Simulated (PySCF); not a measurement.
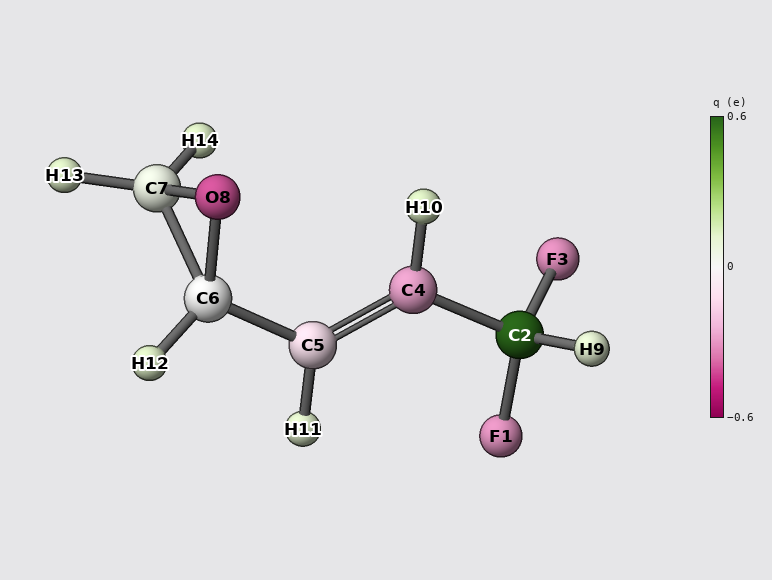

Atoms are coloured by their Mulliken charges. The computed structure is the end point of a GFN2-xTB optimisation. No frequency run is at hand to confirm it as a minimum. Properties computed with PBE0/pcSseg-1, gas phase (PySCF 2.14.0).

> Which atom carries the highest charge (most positive or least negative)?

C2 (0.59 e).

> And the lowest?

O8 (−0.40 e).

List the Mulliken charges.

| atom | value (e) |
| --- | --- |
| F1 | −0.30 |
| C2 | 0.59 |
| F3 | −0.31 |
| C4 | −0.27 |
| C5 | −0.10 |
| C6 | 0.00 |
| C7 | 0.05 |
| O8 | −0.40 |
| H9 | 0.10 |
| H10 | 0.13 |
| H11 | 0.12 |
| H12 | 0.13 |
| H13 | 0.13 |
| H14 | 0.13 |

Mulliken values depend strongly on the basis set and can even reverse the polarity of a bond.

The PBE0/pcSseg-1 NMR shielding run behind this (14 atoms in its input) needed 20 s (wall time) on one thread (processor not recorded).
